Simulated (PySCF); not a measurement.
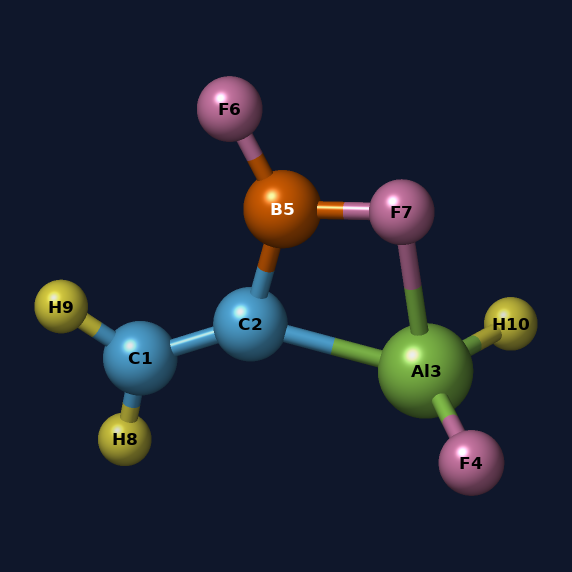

Computed geometry: GFN2-xTB optimisation. No frequency run is at hand to confirm it as a minimum. Level of theory: delta-SCF UKS SCAN, pcX-2 on the ionised atom, pcseg-1 elsewhere, spin-free X2C (PySCF 2.14.0).

Give the core-electron binding energies (to vacuum; p and d levels without spin–orbit splitting) of C1 1s, C2 1s, Al3 1s, Al3 2p, F4 1s, B5 1s, F6 1s.

```
atom  level  binding energy (eV)
  C1     1s                291.3
  C2     1s                290.1
 Al3     1s               1567.6
 Al3     2p                 81.1
  F4     1s                691.4
  B5     1s                199.7
  F6     1s                694.1
```

The geometry is semi-empirical. Around Al, B such bond lengths and angles can be off by a tenth of an ångström or more and by several degrees, and values that hang on the shape move with them.

Cost: the PySCF run behind this (10 atoms in its input) needed 99 s on one thread of Arm Neoverse N1, with a peak memory of 0.48 GiB. The host was shared with other jobs, which can slow a run.
